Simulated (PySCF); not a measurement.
## Electronic structure of C₄H₆F₂OSi (SMILES O=C/C=C(/F)[SiH2]CF) in real space

```yaml
atoms:
  - { symbol: O, position_ang: [0.9825, 1.3747, 0.2288] }
  - { symbol: C, position_ang: [1.8065, 0.7098, -0.3727] }
  - { symbol: C, position_ang: [1.6819, -0.7139, -0.5310] }
  - { symbol: C, position_ang: [0.5882, -1.2568, 0.0258] }
  - { symbol: F, position_ang: [0.3968, -2.5719, -0.0504] }
  - { symbol: Si, position_ang: [-0.7353, -0.2473, 0.9682] }
  - { symbol: C, position_ang: [-1.7837, 0.8130, -0.2419] }
  - { symbol: F, position_ang: [-2.3052, 0.0056, -1.2342] }
  - { symbol: H, position_ang: [2.6886, 1.1908, -0.8200] }
  - { symbol: H, position_ang: [2.4332, -1.2759, -1.0630] }
  - { symbol: H, position_ang: [-0.2359, 0.4435, 2.1474] }
  - { symbol: H, position_ang: [-1.6466, -1.3302, 1.3870] }
  - { symbol: H, position_ang: [-2.6384, 1.2501, 0.2772] }
  - { symbol: H, position_ang: [-1.2332, 1.6081, -0.7434] }
```

Geometry: GFN2-xTB.

Theory: PySCF 2.14.0, wB97X-D/def2-SVPD, SCF density, gas phase.

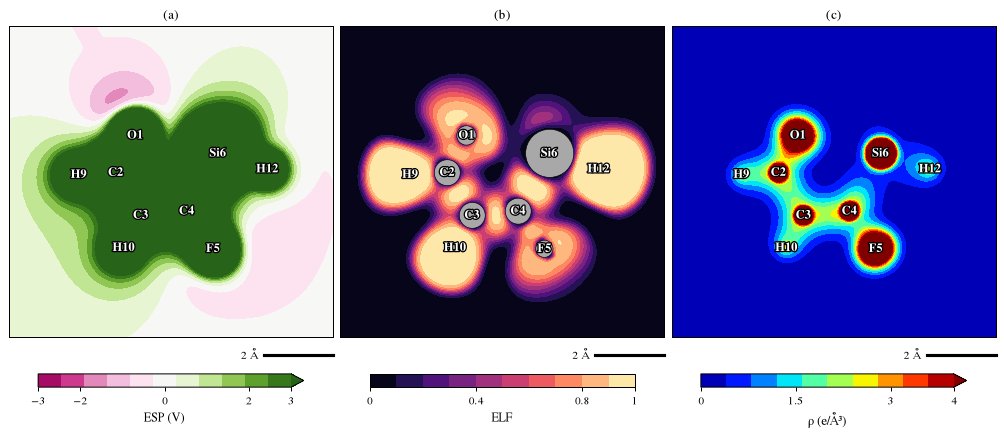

Figure 1. (a) electrostatic potential; (b) ELF; (c) total electron density on the plane of atoms C4, Si6 and H12. Grey discs cover the atomic cores in the ELF map.

### Interpret the plot.

The section cuts through O, C, F, Si and H sites.
C–O (1.22 Å): the density is about 3.3 e/Å³ at the midpoint; the ELF peaks at about 0.85 between the atoms; a multiple bond.
C–F (1.33 Å): ρ is about 2.3 e/Å³ halfway; the ELF peaks at about 0.85 between the atoms: a polar covalent bond.
C–C (1.34 Å): ρ is about 2.3 e/Å³ halfway; the ELF peaks at about 0.95 between the atoms; a short, multiple covalent bond.
C–Si (1.91 Å): ρ is about 0.92 e/Å³ halfway; the ELF peaks at about 1 between the atoms (localised, covalent bonding).
C–H (1.08 Å): ρ is about 2 e/Å³ halfway; the ELF climbs to about 1 towards the hydrogen, as it does in any bond to H: an ordinary covalent bond to hydrogen.
The ELF also peaks beside F5 and O1, away from the bonds: lone-pair regions.
In this plane, outside the dense part of the molecule, the potential is most negative (−1.5 V) near O1.

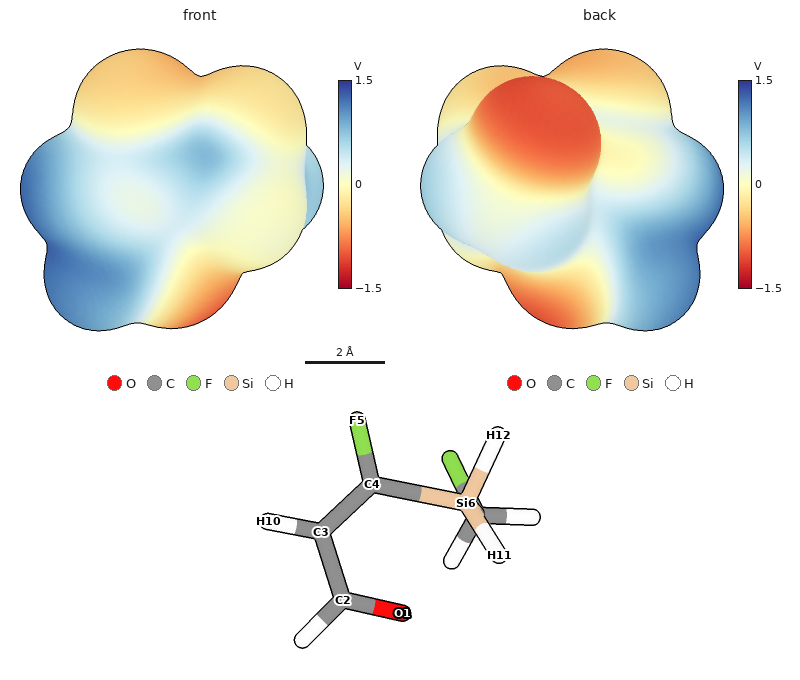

Figure 2. The electrostatic potential painted on the density surface at 0.001 e/bohr³, seen from the front and from behind; red is negative and blue positive. The bare structure is drawn below in the same view.

### Where is the surface potential most negative and most positive?

The most negative region (about −1.1 V) lies over F8, the most positive (about +1.2 V) over C2, C3, H9 and H10.

### What dipole moment does the calculation give?

Its dipole moment is 2.69 D.

Time and hardware: the TDDFT wB97X-D/def2-SVPD run behind this (14 atoms in its input) took 1.7 min of wall time on one thread of Arm Neoverse N1, with a peak memory of 0.91 GiB. The host was shared with other jobs, which can slow a run.
